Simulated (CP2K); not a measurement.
# GFN2-xTB run of H3AsO2 (SMILES O[AsH]O)

What is the energy difference between two shapes of H3AsO2 at GFN2-xTB? 

The results are computed with CP2K 2026.2.

4 further runs of the same task are left out: 3 that didn't finish, 1 set aside as unsound or not needed.

## Step 1: The molecule

The species is H3AsO2 (6 atoms), meant as a singlet with charge 0. As SMILES, `O[AsH]O`. The shape comes from GFN2-xTB, which is rough for such elements, and wasn't checked as a minimum. This is one conformer, not always the lowest.

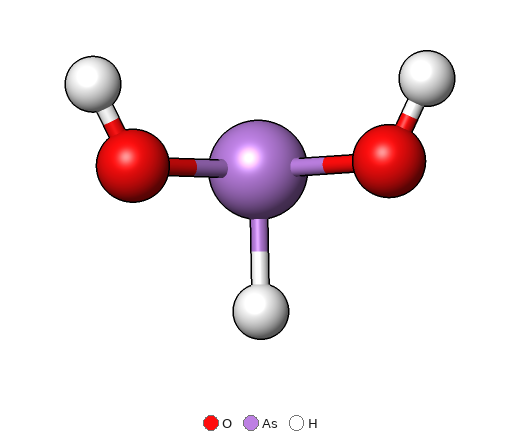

Viewed from a chosen angle; oxygen red, arsenic purple, hydrogen white.

## Step 2: Energy and gradient at GFN2-xTB

molecule.xyz

```xyz
6

O     -1.314870    -0.045410    -0.469720
As     0.426230     0.295150    -0.600780
O      0.905540    -0.122530     1.061280
H     -1.563930    -0.873080    -0.879490
H      0.219370     1.724690    -0.231640
H      1.327670    -0.978820     1.120350
```

gas.inp

```
&GLOBAL
 PROJECT gas
 RUN_TYPE ENERGY_FORCE
 PRINT_LEVEL MEDIUM
&END

&FORCE_EVAL
 METHOD QUICKSTEP
 &DFT
  &QS
   METHOD XTB
   EPS_DEFAULT 1.0E-10
   &XTB
    GFN_TYPE TBLITE
    &TBLITE
     METHOD GFN2
    &END
    CHECK_ATOMIC_CHARGES F
   &END
  &END
  &POISSON
   PERIODIC NONE
   POISSON_SOLVER ANALYTIC
  &END
  &SCF
   SCF_GUESS ATOMIC
   EPS_SCF 1.0E-06
   MAX_SCF 150
   ADDED_MOS 4
   &DIAGONALIZATION
    ALGORITHM STANDARD
   &END
   &MIXING
    METHOD DIRECT_P_MIXING
    ALPHA 0.4
   &END
   &SMEAR ON
    METHOD FERMI_DIRAC
    ELECTRONIC_TEMPERATURE [K] 300
   &END
  &END
  &PRINT
   &MOMENTS
    PERIODIC F
    REFERENCE COM
    MAX_MOMENT 1
   &END
   &MO ON
    ENERGIES T
    OCCUPATION_NUMBERS T
    NDIGITS 6
    &EACH
     QS_SCF 0
    &END
    ADD_LAST NUMERIC
   &END
   &HIRSHFELD OFF
   &END
  &END
 &END
 &SUBSYS
  &CELL
   ABC 10.9 10.7 10
   PERIODIC NONE
  &END
  &TOPOLOGY
   COORD_FILE_NAME molecule.xyz
   COORD_FILE_FORMAT XYZ
   &CENTER_COORDINATES
   &END
  &END
 &END
 &PRINT
  &FORCES ON
  &END
 &END
&END
```

Run with:

```
OMP_NUM_THREADS=1 cp2k.psmp gas.inp > gas.out
```

Log:

```text
CP2K| version string:                                       CP2K version 2026.2
[...]
 GLOBAL| Method name                                                        CP2K
[...]
 GLOBAL| Run type                                                   ENERGY_FORCE
[...]
                             - Atoms:                                          6
[...]
                             - Spherical basis functions:                     20
[...]
 Number of electrons:                                                         20
[...]
  *** SCF run converged in    13 steps ***
[...]
  Fermi energy:                                                -0.20757500297339
[...]
 TB_DIPOLE| Moment [Debye]          1.06275783      -1.83002063      -1.65547472
 TB_DIPOLE| Derivative [a.u.]       0.00000000       0.00000000       0.00000000
[...]
 ENERGY| Total FORCE_EVAL ( QS ) energy [hartree]            -12.055485583967716
 FORCES| Atomic forces [hartree/bohr]
 FORCES|   Atom     x               y               z               |f|
 FORCES|      1 -2.04053386E-04  3.67310515E-04  1.80183355E-04   4.57187970E-04
 FORCES|      2  1.73487349E-04 -1.42761834E-04 -1.68972261E-04   2.81123507E-04
 FORCES|      3 -2.18478202E-04  4.97765315E-04 -1.00766033E-05   5.43695293E-04
 FORCES|      4 -3.51431646E-05 -3.57185013E-04 -1.83626101E-04   4.03155951E-04
 FORCES|      5  4.63922223E-05  1.40725384E-05  1.48943685E-04   1.56634913E-04
 FORCES|      6  2.37795182E-04 -3.79201521E-04  3.35479255E-05   4.48849424E-04
 FORCES| Sum    -1.94885341E-17 -8.32125167E-17  4.68172051E-17
 FORCES| Total atomic force                                       9.74473016E-17
[...]
```

Wall time 1 s (1 thread of Intel Xeon 6975P-C (Granite Rapids), shared host); peak memory 0.19 GiB.

## Step 3: The distorted shape

molecule.xyz

```xyz
6

O     -1.301637    -0.018064    -0.476125
As     0.414054     0.230781    -0.596261
O      0.836166    -0.127861     1.000606
H     -1.519872    -0.878020    -0.902215
H      0.210161     1.726130    -0.243271
H      1.305000    -0.970521     1.049709
```

qs.inp

```
&GLOBAL
 PROJECT qs
 RUN_TYPE ENERGY_FORCE
 PRINT_LEVEL MEDIUM
&END GLOBAL

&FORCE_EVAL
 METHOD QUICKSTEP
 &DFT
  CHARGE 0
  MULTIPLICITY 1
  &QS
   METHOD XTB
   EPS_DEFAULT 1.0E-10
   &XTB
    GFN_TYPE TBLITE
    &TBLITE
     METHOD GFN2
    &END TBLITE
    CHECK_ATOMIC_CHARGES F
   &END XTB
  &END QS
  &POISSON
   PERIODIC NONE
   POISSON_SOLVER ANALYTIC
  &END POISSON
  &SCF
   SCF_GUESS ATOMIC
   EPS_SCF 1.0E-06
   MAX_SCF 150
   ADDED_MOS 4
   &DIAGONALIZATION
    ALGORITHM STANDARD
   &END DIAGONALIZATION
   &MIXING
    METHOD DIRECT_P_MIXING
    ALPHA 0.4
   &END MIXING
   &SMEAR ON
    METHOD FERMI_DIRAC
    ELECTRONIC_TEMPERATURE [K] 300
   &END SMEAR
  &END SCF
  &PRINT
   &MOMENTS
    PERIODIC F
    REFERENCE COM
    MAX_MOMENT 1
   &END MOMENTS
   &MO ON
    ENERGIES T
    OCCUPATION_NUMBERS T
    NDIGITS 6
    &EACH
     QS_SCF 0
    &END EACH
    ADD_LAST NUMERIC
   &END MO
   &HIRSHFELD OFF
   &END HIRSHFELD
  &END PRINT
 &END DFT
 &SUBSYS
  &CELL
   ABC [angstrom] 10.8 10.7 10
   PERIODIC NONE
  &END CELL
  &TOPOLOGY
   COORD_FILE_NAME molecule.xyz
   COORD_FILE_FORMAT XYZ
   &CENTER_COORDINATES
   &END CENTER_COORDINATES
  &END TOPOLOGY
 &END SUBSYS
 &PRINT
  &FORCES ON
  &END FORCES
 &END PRINT
&END FORCE_EVAL
```

Run with:

```
OMP_NUM_THREADS=1 cp2k.psmp -i qs.inp > qs.out 2>&1
```

Log:

```text
CP2K| version string:                                       CP2K version 2026.2
[...]
 GLOBAL| Method name                                                        CP2K
[...]
 GLOBAL| Run type                                                   ENERGY_FORCE
[...]
                             - Atoms:                                          6
[...]
                             - Spherical basis functions:                     20
[...]
 Number of electrons:                                                         20
[...]
  *** SCF run converged in    14 steps ***
[...]
  Fermi energy:                                                -0.20871613097827
[...]
 TB_DIPOLE| Moment [Debye]          1.22360800      -2.19494032      -1.51215557
 TB_DIPOLE| Derivative [a.u.]       0.00000000       0.00000000       0.00000000
[...]
 ENERGY| Total FORCE_EVAL ( QS ) energy [hartree]            -12.049717082403538
 FORCES| Atomic forces [hartree/bohr]
 FORCES|   Atom     x               y               z               |f|
 FORCES|      1 -1.78371878E-02 -2.75501453E-02 -1.20229953E-02   3.49532287E-02
 FORCES|      2  3.23617467E-03  3.19730308E-02 -2.49062384E-02   4.06579419E-02
 FORCES|      3  1.43048204E-02 -1.83659571E-02  2.78910515E-02   3.63296988E-02
 FORCES|      4 -1.49486439E-03  1.85636051E-02  1.00690563E-02   2.11713946E-02
 FORCES|      5  4.46807560E-03 -1.03808608E-02 -5.77128805E-03   1.26899069E-02
 FORCES|      6 -2.67701845E-03  5.76032727E-03  4.74041405E-03   7.92586420E-03
 FORCES| Sum     2.42861287E-17  7.28583860E-17  2.60208521E-17
 FORCES| Total atomic force                                       8.10878857E-17
[...]
```

Run time: 0.97 s. Hardware: 1 thread of Intel Xeon 6975P-C (Granite Rapids), shared host; peak memory 0.18 GiB.

## Step 4: Summary of results

Level: GFN2-xTB.

| quantity | value |
| --- | --- |
| first shape: total energy | -12.05549 Eh |
| first shape: dipole moment (from atomic charges alone) | 2.69 D |
| first shape: HOMO energy | -11.26 eV |
| first shape: LUMO energy | -4.75 eV |
| first shape: HOMO–LUMO gap | 6.51 eV |
| first shape: largest force on an atom | 0.028 eV/Å |
| distorted shape: total energy | -12.04972 Eh |
| distorted shape: dipole moment (from atomic charges alone) | 2.93 D |
| distorted shape: HOMO energy | -11.15 eV |
| distorted shape: LUMO energy | -4.78 eV |
| distorted shape: HOMO–LUMO gap | 6.37 eV |
| distorted shape: largest force on an atom | 2.091 eV/Å |
| energy change with the atoms displaced | 0.157 eV |

What this shows: With the atoms displaced the energy rises by 0.16 eV (3.6 kcal/mol). The dipole (first shape) comes from point charges on the atoms alone, without atomic dipoles, so it is partial. The dipole (distorted shape) comes from point charges on the atoms alone, without atomic dipoles, so it is partial.
